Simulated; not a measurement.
# Run report: W$_{4}$S$_{9}$, single-point calculation

System: W$_{4}$S$_{9}$ (slab, 13 atoms in the cell).
Method: DFT, PBE, dispersion d3bj, plane waves, norm-conserving potentials, spin-orbit coupling.

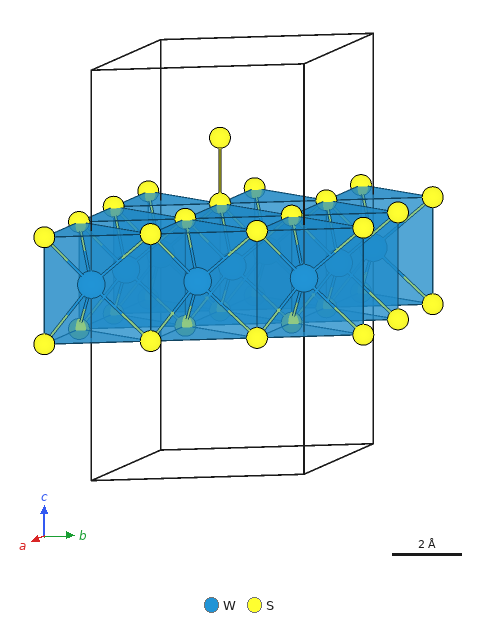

**Figure 1.** The input geometry (polyhedral view of the cell of the calculation, with the vacuum cut short, seen slightly off an axis; polyhedra are completed across the faces of the cell).

## Input file
```yaml
crystal:
  lattice:
    - [6.3191888688, -1.0e-10, 0.0]
    - [-3.1595944343, 5.4725780917, 0.0]
    - [0.0, 0.0, 18.6518815656]
  atoms:
    - { symbol: W, position: [0.0, 0.0, 0.2989478977] }
    - { symbol: W, position: [0.0, 0.5, 0.2989478977] }
    - { symbol: W, position: [0.5, 0.0, 0.2989478977] }
    - { symbol: W, position: [0.5, 0.5, 0.2989478977] }
    - { symbol: S, position: [0.1666666667, 0.3333333333, 0.3834402197] }
    - { symbol: S, position: [0.1666666667, 0.8333333333, 0.3834402197] }
    - { symbol: S, position: [0.6666666667, 0.3333333333, 0.3834402197] }
    - { symbol: S, position: [0.6666666667, 0.8333333333, 0.3834402197] }
    - { symbol: S, position: [0.1666666667, 0.3333333333, 0.2144555758] }
    - { symbol: S, position: [0.1666666667, 0.8333333333, 0.2144555758] }
    - { symbol: S, position: [0.6666666667, 0.3333333333, 0.2144555758] }
    - { symbol: S, position: [0.6666666667, 0.8333333333, 0.2144555758] }
    - { symbol: S, position: [0.1666666667, 0.3333333333, 0.4873227266], spin: 2.0 }
basis:
  ecutwfc: 420
kpoints:
  mp_grid: { grid: [6, 6, 1] }
hamiltonian:
  xc: pbe
  pseudopotentials: { kind: nc }
  dispersion: d3bj
scf:
  occupations: { method: gaussian, width: 0.05 }
  max_iter: 60
output:
  forces: true
  eigenvalues: true
magnetization:
  spin_polarized: true
  spin_orbit: true
efield:
  axis: 3
  dipole_correction: true
  ramp_width: 0.04
```

Hardware: 4 threads of Arm Neoverse V2, 24 GiB of memory available, shared host.

Launch command:
```bash
dft run input.yaml --threads 4 --pin off --max-ram 12288MiB --backend cpu --events-out ev --progress --plain --runs-dir out
```

## What the program printed
```
Error: 2 input errors — fix all and re-run
  1. inconsistent input (magnetization.spin_orbit, magnetization.noncollinear): true requires noncollinear: true — spin–orbit coupling acts on 2-spinor wavefunctions; set both flags
  2. inconsistent input (magnetization.spin_orbit, hamiltonian.pseudopotentials.kind): true requires a fully-relativistic hamiltonian.pseudopotentials.kind (nc_fr or paw_fr), or kind: all_electron without datasets and paw, which then solves Dirac's equation on LAPW. paw_fr resolves this project's PAW files (source: dft) by j as it reads them
```

## Outcome

```csv
quantity,value
outcome,refused by the program
```

## What went wrong

The input was spoiled on purpose: spin-orbit coupling on scalar files (`magnetization` and `hamiltonian.pseudopotentials`). The program refused the input: “2 input errors — fix all and re-run 1. inconsistent input (magnetization.spin_orbit, magnetization.noncollinear): true requires noncollinear: true — spin–orbit coupling acts on 2-spinor wavefunctions; set both flags 2 …”
